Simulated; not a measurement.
# Ge: a trial structure relaxed, part 2 of 4

Where does Ge go from the start given, iodine type (Cmce, No. 64)?

DFT r2SCAN, scalar-relativistic, plane waves, PAW.

### 3 Coarse relaxation

The input, input.yaml:

```yaml
crystal:
  lattice:
    - [2.99628016, -1.9803119734, 0.0]
    - [2.99628016, 1.9803119734, 0.0]
    - [0.0, 0.0, 8.0781860689]
  atoms:
    - { symbol: Ge, position: [0.85, 0.15, 0.117] }
    - { symbol: Ge, position: [0.65, 0.35, 0.617] }
    - { symbol: Ge, position: [0.15, 0.85, 0.883] }
    - { symbol: Ge, position: [0.35, 0.65, 0.383] }
basis:
  ecutwfc: 500
kpoints:
  mp_grid: { grid: [6, 6, 2] }
hamiltonian:
  xc: r2scan
scf:
  occupations: { method: gaussian, width: 0.1 }
  lower_state_search: "off"
output:
  forces: true
  stress: true
  eigenvalues: true
relax:
  adjacent_minimum: "off"
  f_tol: 0.04
  max_steps: 70
  cell: { stress_tol: 0.4 }
```

The program printed:

```text
Warning: RAYON_NUM_THREADS=1 ignored (pool sized by the plan → 1); use --threads N
Engine: dft, x86_64-unknown-linux-gnu
Pseudopotentials: kind: paw
Pseudopotential: Ge, paw, valence charge 14, recommended cutoff 500 eV (meta_gga), Ge.paw
Functional definition: r2SCAN
  parameter k0 = 0.174
  parameter k1 = 0.065
  parameter a1 = 4.9479
  exchange = r2scan_x(k0 = k0, k1 = k1, a1 = a1)
  correlation = r2scan_c
Crystal: 4 atoms, lattice volume = 95.865 Å³
Basis set: ecut = 500 eV, 2449 PW (Γ), exchange–correlation on 108×108×240 points (64 copies of the dense FFT grid, shifted against one another)
Bands: 34, of which v1, the nominal top of the filled ones, is band 28 counted from 1 (27 counted from 0)
Symmetry: 8 space group operations
Space group: Cmce (ITA 64), of the structure as read, at distance tolerance 4.6e-5 Å
k-points: 26 of 72
Non-local potential: Ge, projectors of the file, l = 0: 2, l = 1: 2, l = 2: 3, l = 3: 1
PAW form: soft (Blöchl's): semilocal exchange-correlation on the pseudo side does not see the compensation charge
PAW frozen core: Ge, regenerated for the run's functional (the file was generated under x = pbe(κ = 0.804, μ = 0.2195149727645171), c = pbe(β = 0.06672455060314922))
PAW one-centre angular grid: Ge, 590 points (default); XC on 160 Gauss nodes
Initial density: superposition of atomic densities (neutral atoms: chi_scale 0, normalization atom), corrected by the library's trained network
Initial wavefunctions: pseudopotential atomic-orbital guess
Functional: x = r2scan, c = r2scan; τ floored in thin density (d = 2e-4 eV/Å³)
SCF iter   1: F=-17207.597631 eV  HF=-17207.607109 eV  |F-HF|=9.48e-3  |Δ(HF+E_count)|=         —  Δρ=6.29e-3  dr2=1.43e-2  dr2_τ=3.70e-3  ethr=1.77e-3  ⟨swp⟩=5.6  Hψ=3414  notcnv=0
preconditioner: auto → Kerker (q_TF=auto, 2.494 Å⁻¹)  [metal: Δε(μ)=0.061 eV  Ē_g=22.324 eV  σ=0.100 eV  W_gap=0.33  n_scr=32 (ndim 8)  ℏωp=28.4 eV  f_vac=0.000  D(μ)=2.37/eV (n_scr^D=18)]
SCF iter   2: F=-17207.614754 eV  HF=-17207.613686 eV  |F-HF|=1.07e-3  |Δ(HF+E_count)|=   6.58e-3  Δρ=2.32e-3  dr2=3.01e-3  dr2_τ=4.40e-5  ethr=2.55e-5  ⟨swp⟩=2.0  Hψ=2032  notcnv=0  defer=26
SCF iter   3: F=-17207.614992 eV  HF=-17207.614561 eV  |F-HF|=4.32e-4  |Δ(HF+E_count)|=   8.75e-4  Δρ=1.51e-3  dr2=1.44e-3  dr2_τ=1.34e-5  ethr=5.38e-6  ⟨swp⟩=1.0  Hψ=954  notcnv=0  defer=26
SCF iter   4: F=-17207.615110 eV  HF=-17207.615078 eV  |F-HF|=3.19e-5  |Δ(HF+E_count)|=   5.17e-4  Δρ=2.37e-4  dr2=5.41e-5  dr2_τ=2.56e-7  ethr=2.57e-6  ⟨swp⟩=2.0  Hψ=1160  notcnv=0  defer=26
SCF iter   5: F=-17207.615118 eV  HF=-17207.615114 eV  |F-HF|=3.59e-6  |Δ(HF+E_count)|=   3.66e-5  Δρ=5.25e-5  dr2=3.47e-6  dr2_τ=4.63e-8  ethr=9.66e-8  ⟨swp⟩=2.0  Hψ=1058  notcnv=0  defer=26
SCF iter   6: F=-17207.615119 eV  HF=-17207.615119 eV  |F-HF|=4.34e-7  |Δ(HF+E_count)|=   4.40e-6  Δρ=1.79e-5  dr2=2.59e-7  dr2_τ=2.57e-9  ethr=6.19e-9  ⟨swp⟩=3.0  Hψ=1598  notcnv=0  defer=26
SCF iter   7: F=-17207.615119 eV  HF=-17207.615119 eV  |F-HF|=1.43e-8  |Δ(HF+E_count)|=   5.34e-7  Δρ=3.18e-6  dr2=9.26e-9  dr2_τ=1.08e-10  ethr=1.79e-10  ⟨swp⟩=8.2  Hψ=3342  notcnv=0
SCF 1 converged in 7 iterations: F = -17207.615119 eV  dr2 = 9.26e-9
relax step   1: F+E_penalty+E_count = -17207.61511935 eV  Δ(F+E_penalty+E_count) = +0.000e0 eV  max|allowed force component| = 2.654e0 eV/Å  Δτ_max = 0.0000 Å  P = -1.129 GPa  Ω = 95.865 Å³  (7 SCF iters, dr2 threshold 1.00e-7 eV, accepted)
Crystal: 4 atoms, lattice volume = 84.426 Å³
Basis set: ecut = 500 eV, 2133 PW (Γ), exchange–correlation on 108×108×240 points (64 copies of the dense FFT grid, shifted against one another)
Initial density: handed on by an earlier stage of this run
Initial wavefunctions: those handed on with the density
iter 1 solved again at ethr=9.22e-5 eV; its pass at ethr=3.10e-3 eV (dr2=5.16e-2 eV) is discarded
SCF iter   1: F=-17208.721872 eV  HF=-17208.578171 eV  |F-HF|=1.44e-1  |Δ(HF+E_count)|=         —  Δρ=8.95e-3  dr2=5.22e-2  dr2_τ=2.64e-1  ethr=9.22e-5  ⟨swp⟩=1.0  Hψ=4448  notcnv=0
preconditioner: auto → Resta (q_TF=auto, 2.548 Å⁻¹)  ε∞=2.8  [insulator: Δε(μ)=0.104 eV  Ē_g=22.634 eV  σ=0.100 eV  W_gap=0.53  n_scr=24 (ndim 8)  ℏωp=30.2 eV  f_vac=0.000  D(μ)=2.33/eV (n_scr^D=18)  ε∞_Penn≈2.8]
SCF iter   2: F=-17208.753649 eV  HF=-17208.751091 eV  |F-HF|=2.56e-3  |Δ(HF+E_count)|=   1.73e-1  Δρ=5.85e-3  dr2=1.80e-2  dr2_τ=2.20e-4  ethr=9.22e-5  ⟨swp⟩=2.0  Hψ=1378  notcnv=0
preconditioner: auto → Kerker (q_TF=auto, 2.548 Å⁻¹)  [metal: Δε(μ)=0.094 eV  Ē_g=22.594 eV  σ=0.100 eV  W_gap=0.49  n_scr=24 (ndim 8)  ℏωp=30.2 eV  f_vac=0.000  D(μ)=2.33/eV (n_scr^D=18)]
SCF iter   3: F=-17208.755442 eV  HF=-17208.755321 eV  |F-HF|=1.22e-4  |Δ(HF+E_count)|=   4.23e-3  Δρ=1.03e-3  dr2=7.53e-4  dr2_τ=2.98e-5  ethr=3.21e-5  ⟨swp⟩=2.0  Hψ=1271  notcnv=0
SCF iter   4: F=-17208.755706 eV  HF=-17208.755845 eV  |F-HF|=1.39e-4  |Δ(HF+E_count)|=   5.24e-4  Δρ=5.08e-4  dr2=1.44e-4  dr2_τ=3.77e-6  ethr=1.35e-6  ⟨swp⟩=2.0  Hψ=1713  notcnv=0
SCF iter   5: F=-17208.755857 eV  HF=-17208.755809 eV  |F-HF|=4.79e-5  |Δ(HF+E_count)|=   3.59e-5  Δρ=2.34e-4  dr2=4.35e-5  dr2_τ=6.27e-7  ethr=2.58e-7  ⟨swp⟩=2.0  Hψ=1609  notcnv=0
SCF iter   6: F=-17208.755870 eV  HF=-17208.755867 eV  |F-HF|=2.64e-6  |Δ(HF+E_count)|=   5.86e-5  Δρ=7.97e-5  dr2=4.26e-6  dr2_τ=4.37e-8  ethr=7.77e-8  ⟨swp⟩=3.0  Hψ=1644  notcnv=0
SCF iter   7: F=-17208.755871 eV  HF=-17208.755871 eV  |F-HF|=2.32e-7  |Δ(HF+E_count)|=   3.74e-6  Δρ=1.73e-5  dr2=3.07e-7  dr2_τ=3.50e-9  ethr=7.14e-10  ⟨swp⟩=3.2  Hψ=3590  notcnv=0
SCF 2 converged in 7 iterations: F = -17208.755871 eV  dr2 = 3.07e-7
relax step   2: F+E_penalty+E_count = -17208.75587129 eV  Δ(F+E_penalty+E_count) = -1.141e0 eV  max|allowed force component| = 1.317e0 eV/Å  Δτ_max = 0.1237 Å  P = +0.041 GPa  Ω = 84.426 Å³  energy of the carried Pulay correction = +3.313e-3 eV  (7 SCF iters, dr2 threshold 4.00e-7 eV, accepted)
Crystal: 4 atoms, lattice volume = 77.954 Å³
Basis set: ecut = 500 eV, 1941 PW (Γ), exchange–correlation on 108×108×240 points (64 copies of the dense FFT grid, shifted against one another)
iter 1 solved again at ethr=6.26e-5 eV; its pass at ethr=3.10e-3 eV (dr2=3.50e-2 eV) is discarded
SCF iter   1: F=-17209.034708 eV  HF=-17208.906272 eV  |F-HF|=1.28e-1  |Δ(HF+E_count)|=         —  Δρ=6.76e-3  dr2=3.57e-2  dr2_τ=1.35e-1  ethr=6.26e-5  ⟨swp⟩=1.1  Hψ=4455  notcnv=0
preconditioner: auto → Resta (q_TF=auto, 2.582 Å⁻¹)  ε∞=2.9  [insulator: Δε(μ)=0.197 eV  Ē_g=22.947 eV  σ=0.100 eV  W_gap=0.73  n_scr=24 (ndim 8)  ℏωp=31.5 eV  f_vac=0.000  D(μ)=1.76/eV (n_scr^D=8)  ε∞_Penn≈2.9]
SCF iter   2: F=-17209.056428 eV  HF=-17209.054805 eV  |F-HF|=1.62e-3  |Δ(HF+E_count)|=   1.49e-1  Δρ=4.03e-3  dr2=7.87e-3  dr2_τ=1.05e-4  ethr=6.26e-5  ⟨swp⟩=2.0  Hψ=1353  notcnv=0
SCF iter   3: F=-17209.057836 eV  HF=-17209.057691 eV  |F-HF|=1.45e-4  |Δ(HF+E_count)|=   2.89e-3  Δρ=1.05e-3  dr2=6.50e-4  dr2_τ=1.39e-5  ethr=1.41e-5  ⟨swp⟩=2.4  Hψ=1400  notcnv=0
SCF iter   4: F=-17209.058005 eV  HF=-17209.058042 eV  |F-HF|=3.79e-5  |Δ(HF+E_count)|=   3.52e-4  Δρ=3.20e-4  dr2=5.91e-5  dr2_τ=1.31e-6  ethr=1.16e-6  ⟨swp⟩=2.0  Hψ=1713  notcnv=0
SCF iter   5: F=-17209.058056 eV  HF=-17209.058045 eV  |F-HF|=1.15e-5  |Δ(HF+E_count)|=   2.14e-6  Δρ=1.28e-4  dr2=9.41e-6  dr2_τ=1.51e-7  ethr=1.05e-7  ⟨swp⟩=2.0  Hψ=1609  notcnv=0
SCF iter   6: F=-17209.058060 eV  HF=-17209.058059 eV  |F-HF|=4.83e-7  |Δ(HF+E_count)|=   1.45e-5  Δρ=2.67e-5  dr2=4.11e-7  dr2_τ=4.57e-9  ethr=1.68e-8  ⟨swp⟩=3.0  Hψ=1628  notcnv=0
SCF iter   7: F=-17209.058060 eV  HF=-17209.058060 eV  |F-HF|=1.04e-8  |Δ(HF+E_count)|=   6.32e-7  Δρ=3.15e-6  dr2=6.83e-9  dr2_τ=3.13e-10  ethr=7.14e-10  ⟨swp⟩=5.1  Hψ=3253  notcnv=0
SCF 3 converged in 7 iterations: F = -17209.058060 eV  dr2 = 6.83e-9
relax step   3: F+E_penalty+E_count = -17209.05805968 eV  Δ(F+E_penalty+E_count) = -3.022e-1 eV  max|allowed force component| = 2.471e-1 eV/Å  Δτ_max = 0.0882 Å  P = +3.691 GPa  Ω = 77.954 Å³  energy of the carried Pulay correction = +5.382e-3 eV  (7 SCF iters, dr2 threshold 4.00e-7 eV, accepted)
[... from here on, the SCF cycles and remarks between the steps are left out ...]
relax step   4: F+E_penalty+E_count = -17209.13698837 eV  Δ(F+E_penalty+E_count) = -7.893e-2 eV  max|allowed force component| = 3.274e-2 eV/Å  Δτ_max = 0.0541 Å  P = +0.579 GPa  Ω = 81.292 Å³  energy of the carried Pulay correction = +4.296e-3 eV  (8 SCF iters, dr2 threshold 4.00e-7 eV, accepted)
relax step   5: F+E_penalty+E_count = -17209.15893261 eV  Δ(F+E_penalty+E_count) = -2.194e-2 eV  max|allowed force component| = 4.978e-2 eV/Å  Δτ_max = 0.0574 Å  P = -0.202 GPa  Ω = 82.187 Å³  energy of the carried Pulay correction = +4.012e-3 eV  (8 SCF iters, dr2 threshold 4.00e-7 eV, accepted)
relax step   6: F+E_penalty+E_count = -17209.14881420 eV  Δ(F+E_penalty+E_count) = +1.012e-2 eV  max|allowed force component| = 1.687e-1 eV/Å  Δτ_max = 0.0839 Å  P = -1.073 GPa  Ω = 81.642 Å³  energy of the carried Pulay correction = +4.185e-3 eV  (6 SCF iters, dr2 threshold 4.00e-7 eV, rejected (line search))
relax step   7: F+E_penalty+E_count = -17209.19620462 eV  Δ(F+E_penalty+E_count) = -3.727e-2 eV  max|allowed force component| = 9.694e-2 eV/Å  Δτ_max = 0.0428 Å  P = -0.318 GPa  Ω = 80.924 Å³  energy of the carried Pulay correction = +4.414e-3 eV  (8 SCF iters, accepted)
relax step   8: F+E_penalty+E_count = -17209.20388880 eV  Δ(F+E_penalty+E_count) = -7.684e-3 eV  max|allowed force component| = 1.168e-1 eV/Å  Δτ_max = 0.0378 Å  P = -0.103 GPa  Ω = 80.075 Å³  energy of the carried Pulay correction = +4.687e-3 eV  (7 SCF iters, dr2 threshold 4.00e-7 eV, accepted)
relax step   9: F+E_penalty+E_count = -17209.26414663 eV  Δ(F+E_penalty+E_count) = -6.026e-2 eV  max|allowed force component| = 6.852e-2 eV/Å  Δτ_max = 0.1463 Å  P = +1.779 GPa  Ω = 76.748 Å³  energy of the carried Pulay correction = +5.784e-3 eV  (8 SCF iters, dr2 threshold 4.00e-7 eV, accepted)
relax step  10: F+E_penalty+E_count = -17209.22773080 eV  Δ(F+E_penalty+E_count) = +3.642e-2 eV  max|allowed force component| = 2.320e-1 eV/Å  Δτ_max = 0.0703 Å  P = +3.573 GPa  Ω = 75.141 Å³  energy of the carried Pulay correction = +6.330e-3 eV  (7 SCF iters, dr2 threshold 4.00e-7 eV, rejected (line search))
relax step  11: F+E_penalty+E_count = -17209.28736713 eV  Δ(F+E_penalty+E_count) = -2.322e-2 eV  max|allowed force component| = 3.920e-2 eV/Å  Δτ_max = 0.0133 Å  P = +0.737 GPa  Ω = 77.587 Å³  energy of the carried Pulay correction = +5.504e-3 eV  (9 SCF iters, accepted)
relax step  12: F+E_penalty+E_count = -17209.29011810 eV  Δ(F+E_penalty+E_count) = -2.751e-3 eV  max|allowed force component| = 1.712e-2 eV/Å  Δτ_max = 0.0160 Å  P = +0.108 GPa  Ω = 78.211 Å³  energy of the carried Pulay correction = +5.297e-3 eV  (6 SCF iters, dr2 threshold 4.00e-7 eV, accepted)
Basis set: ecut = 500 eV, 1995 PW (Γ), exchange–correlation on 100×100×216 points (64 copies of the dense FFT grid, shifted against one another)
Initial wavefunctions: pseudopotential atomic-orbital guess (no wavefunctions were taken with the density)
iter 1 solved again at ethr=2.01e-8 eV; its pass at ethr=3.10e-3 eV (dr2=1.13e-5 eV) is discarded
SCF iter   1: F=-17209.287505 eV  HF=-17209.287436 eV  |F-HF|=6.91e-5  |Δ(HF+E_count)|=         —  Δρ=1.71e-4  dr2=3.57e-6  dr2_τ=1.39e-5  ethr=2.01e-8  ⟨swp⟩=2.9  Hψ=5323  notcnv=0
preconditioner: auto → Kerker (q_TF=auto, 2.581 Å⁻¹)  [metal: Δε(μ)=0.014 eV  Ē_g=22.830 eV  σ=0.100 eV  W_gap=0.08  n_scr=22 (ndim 8)  ℏωp=31.4 eV  f_vac=0.000  D(μ)=1.86/eV (n_scr^D=8)]
SCF iter   2: F=-17209.287507 eV  HF=-17209.287490 eV  |F-HF|=1.76e-5  |Δ(HF+E_count)|=   5.32e-5  Δρ=1.12e-4  dr2=2.74e-6  dr2_τ=4.42e-7  ethr=6.37e-9  ⟨swp⟩=2.0  Hψ=1616  notcnv=0
SCF iter   3: F=-17209.287508 eV  HF=-17209.287507 eV  |F-HF|=7.93e-7  |Δ(HF+E_count)|=   1.72e-5  Δρ=3.30e-5  dr2=3.06e-7  dr2_τ=3.61e-8  ethr=4.90e-9  ⟨swp⟩=2.0  Hψ=1096  notcnv=0
SCF iter   4: F=-17209.287508 eV  HF=-17209.287508 eV  |F-HF|=6.09e-8  |Δ(HF+E_count)|=   8.05e-7  Δρ=6.25e-6  dr2=1.53e-8  dr2_τ=8.92e-10  ethr=5.47e-10  ⟨swp⟩=2.0  Hψ=1616  notcnv=0
SCF iter   5: F=-17209.287508 eV  HF=-17209.287508 eV  |F-HF|=1.28e-9  |Δ(HF+E_count)|=   6.67e-8  Δρ=1.18e-6  dr2=8.25e-10  dr2_τ=1.69e-11  ethr=4.57e-12  ⟨swp⟩=4.2  Hψ=3194  notcnv=0
SCF 13 converged in 5 iterations: F = -17209.287508 eV  dr2 = 8.25e-10
relax step  13: F+E_penalty+E_count = -17209.28750760 eV  Δ(F+E_penalty+E_count) = +2.611e-3 eV  max|allowed force component| = 1.712e-2 eV/Å  Δτ_max = 0.0000 Å  P = +0.084 GPa  Ω = 78.211 Å³  stress off target by 1.82e-1 GPa  SCF on the basis re-selected at this cell (its energy is not comparable with the rows above)  (5 SCF iters)
basis re-selected at this cell: Δ(F+E_penalty+E_count) = +2.611e-3 eV, ΔP = -0.024 GPa vs the last step (what re-selecting the basis moved, of the pressure what is left beyond the Pulay correction that the steps carried, after the strain that the cell walked since its last selection, with what the two solves' SCF thresholds leave and, on support functions, any second-order correction that the steps lacked; it is no measure of the basis error at this ecutwfc). The dense FFT grid was sized anew with the basis: this SCF ran on 25×25×54 points, the steps before it on 27×27×60, so part of this shift can come from that change (see relax.cell in the input reference). This SCF's stress stands 1.82e-1 GPa from its target on what of the cell is left free (relax.cell.stress_tol is 4.00e-1 GPa) and its largest allowed force component is 1.71e-2 eV/Å (relax.f_tol is 4.00e-2 eV/Å): within both
SCF converged after 5 iterations
Free energy (F): -17209.287508 eV
Harris-Foulkes:  -17209.287508 eV  (|F-HF|=1.28e-9)
Internal energy: -17209.278183 eV  (E = F + TS)
E sigma→0 (E₀):  -17209.282845 eV
Entropy (-TS):   -0.009325 eV (-2.331 meV/atom)
Fermi energy:    10.481829 eV
--- Per-component energies (eV) ---
  E_band       = -519.057140
  E_kinetic    = 439.181737
  E_local      = -8717.666823  (includes V_loc(G=0)·N_el)
  E_nonlocal   = 1666.521800
  E_hartree    = 3811.705941
  E_xc         = -275.395398
  E_vxc        = -271.144423  (∫ρ·V_xc dr)
  E_paw        = -8121.913681  (= ΣΔE_a)
  E_vpaw       = -1275.260832  (= ΣTr[D̂ρ^β])
  E_aug_tail   = 0.000072  (compensation charges beyond the density's cutoff)
  E_vtau       = 15.899377  (kinetic-family band-sum trace: ∫τ·v_τ [+ j·A + Jᵃ·Aᵃ] dr)
  E_ewald      = -6007.368769
  E_core_change = -4.343063  (= ΣΔE_core)
  E_smearing   = -0.009325  (= −TS)
  E_closure    = 0.000000  (closes the sum)
  Σ components = -17209.287508   (vs F -17209.287508, Δ=0.00e0)
--- Forces (eV/Å), atoms counted from 1 ---
  atom   1  Ge    -0.00000000    -0.00794833    -0.01711996
  atom   2  Ge    -0.00000000     0.00794833    -0.01711996
  atom   3  Ge     0.00000000     0.00794833     0.01711996
  atom   4  Ge     0.00000000    -0.00794833     0.01711996
  max |Σ_I F_I| component: 3.47e-18 eV/Å
--- Stress (GPa, compression-positive) ---
        0.182040      -0.000000       0.000000
       -0.000000       0.142329      -0.000000
        0.000000      -0.000000      -0.072516
  P = ⅓ Tr σ = 0.0840 GPa (0.840 kbar)
--- Band table (eV; the first three rows and the last of 26) ---
  k-point 0: bands = ["-15.0635", "-15.0258", "-14.9984", "-14.9963", "-14.9497", "-14.9485", "-14.9398", "-14.9385", "-14.9360", "-14.9359", "-14.9325", "-14.9267", "-14.9127", "-14.9101", "-14.8839", "-14.8832", "-14.8824", "-14.8652", "-14.8219", "-14.7355", "-3.1601", "0.0088", "0.0407", "8.0872", "9.0354", "9.1837", "12.3956", "12.6644", "12.7083", "14.0819", "14.0906", "14.7929", "14.8127", "15.2293"]
  k-point 1: bands = ["-15.0212", "-15.0212", "-15.0012", "-15.0012", "-14.9793", "-14.9793", "-14.9660", "-14.9660", "-14.9348", "-14.9348", "-14.9307", "-14.9307", "-14.8999", "-14.8999", "-14.8837", "-14.8837", "-14.8365", "-14.8365", "-14.7897", "-14.7897", "-2.3613", "-2.3613", "3.8812", "3.8812", "10.0776", "10.0776", "11.6032", "11.6032", "13.0795", "13.0795", "16.0092", "16.0092", "16.8080", "16.8080"]
  k-point 2: bands = ["-15.0432", "-15.0163", "-14.9880", "-14.9834", "-14.9832", "-14.9829", "-14.9594", "-14.9588", "-14.9335", "-14.9284", "-14.9123", "-14.9118", "-14.9032", "-14.9019", "-14.8867", "-14.8749", "-14.8589", "-14.8583", "-14.8312", "-14.7593", "-2.7626", "0.3966", "0.4281", "5.9753", "9.4567", "9.9721", "10.0033", "10.4843", "11.4147", "13.9878", "14.0097", "14.7339", "16.0595", "16.4051"]
  k-point 25: bands = ["-15.0327", "-15.0327", "-15.0000", "-15.0000", "-14.9855", "-14.9855", "-14.9472", "-14.9472", "-14.9250", "-14.9250", "-14.9113", "-14.9113", "-14.9048", "-14.9048", "-14.8759", "-14.8759", "-14.8325", "-14.8325", "-14.7912", "-14.7912", "1.1976", "1.1976", "5.3902", "5.3902", "5.6494", "5.6494", "7.1553", "7.1553", "9.6155", "9.6155", "11.8187", "11.8187", "13.9014", "13.9014"]
--- Relaxed structure (12 steps of the walk, 10 accepted, 1 SCFs on fresh bases) ---
  F+E_penalty+E_count = -17209.28750760 eV   max|allowed force component| = 1.712e-2 eV/Å   (the final SCF, on the basis selected at the relaxed cell)
  cell:  # Å, volume = 78.2107 Å³
    - [2.7215514534903127, -2.054684427688987, 1.4261714225357727e-33]
    - [2.7215514534903127, 2.054684427688987, -7.405054800451392e-34]
    - [2.3369833527460626e-33, -4.419207530262495e-33, 6.993173221673778]
  atoms:
    - { symbol: Ge, position: [0.7492645450330171, 0.2507354549669829, 0.12531886753325933] }
    - { symbol: Ge, position: [0.750735454966983, 0.24926454503301698, 0.6253188675332595] }
    - { symbol: Ge, position: [0.2507354549669829, 0.7492645450330171, 0.8746811324667405] }
    - { symbol: Ge, position: [0.24926454503301698, 0.750735454966983, 0.3746811324667406] }
```

Run time: 64 s. Hardware: 1 thread of an x86-64 CPU, shared host; peak memory 0.62 GiB.

The steps of the relaxation:

```csv
step,E - E(step 1) (eV/cell),largest force component (eV/Å),pressure (GPa),volume (Å³)
1,0.0000,2.6540,-1.13,95.86
2,-1.1408,1.3168,0.04,84.43
3,-1.4429,0.2471,3.69,77.95
4,-1.5219,0.0327,0.58,81.29
5,-1.5438,0.0498,-0.20,82.19
6,-1.5337,0.1687,-1.07,81.64
7,-1.5811,0.0969,-0.32,80.92
8,-1.5888,0.1168,-0.10,80.07
9,-1.6490,0.0685,1.78,76.75
10,-1.6126,0.2320,3.57,75.14
11,-1.6722,0.0392,0.74,77.59
12,-1.6750,0.0171,0.11,78.21
13,-1.6724,0.0171,0.08,78.21
```

Step 1 is the start. Step 13 repeats the geometry before it on a plane-wave basis chosen anew for that cell, so its energy need not be comparable with the rows above. The walk judges its steps with a correction for the finite basis (Pulay term) that this column leaves out, so accepted steps can climb here and lower ones be refused.

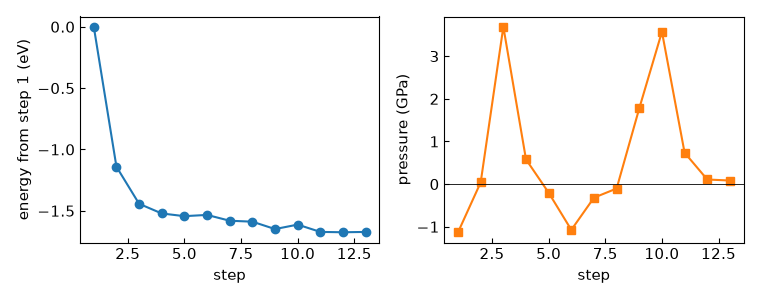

Energy and pressure along the relaxation.

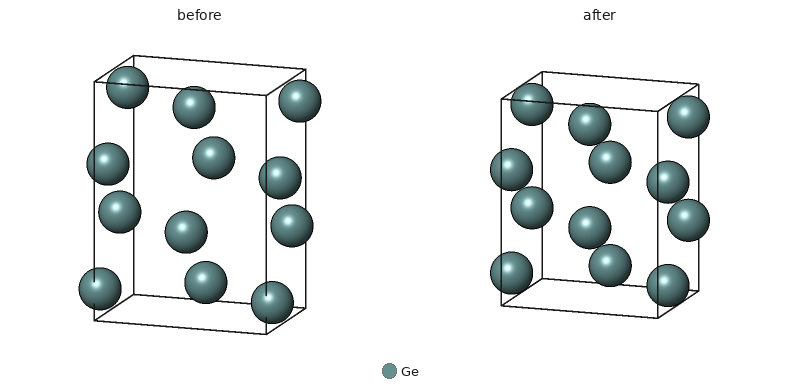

Before and after, at one scale.

Lengths and angles in the start's conventional setting:

|  | before | after | change |
| --- | --- | --- | --- |
| a (Å) | 5.993 | 5.443 | -9.2 % |
| b (Å) | 3.961 | 4.109 | +3.8 % |
| c (Å) | 8.078 | 6.993 | -13.4 % |
| volume (Å³/atom) | 23.97 | 19.55 | -18.4 % |
| shortest distance (Å) | 2.233 | 2.695 | +20.7 % |
| space group (0.01 Å) | Cmce | Cmce | same |

The run keeps the 8 symmetry operations of the start, so it could not have lowered the symmetry.

(Continued in part 3 of 4.)
